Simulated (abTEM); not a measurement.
# YS seen along [110] in a scanning transmission electron microscope

YS (space group Fm3̄m, No. 225), a = 5.525 Å. Multislice simulation (abTEM) with 200 keV electrons focused to a probe of 18 mrad half-angle, through 31 Å of crystal along [110], averaged over 2 snapshots of vibrating atoms. The potential is that of free atoms plus the change by bonding from a PBE density from GPAW (a 450 eV cutoff and 6 × 6 × 6 k-points). The annular bright-field detector collects from 9 to 18 mrad. Columns that are equal by symmetry are averaged. Symbols in the lower left quarter mark the atom columns.

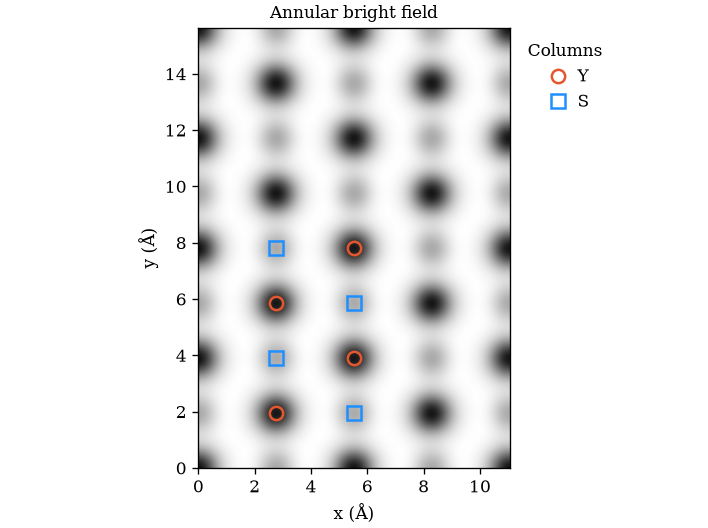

In the annular bright field atoms are dark: the Y column lies about 38 % under the open gap and S about 14 %.

Cost of the run (abTEM, STEM image, YS): 20 s of wall time on 1 thread of Arm Neoverse V2, shared host.
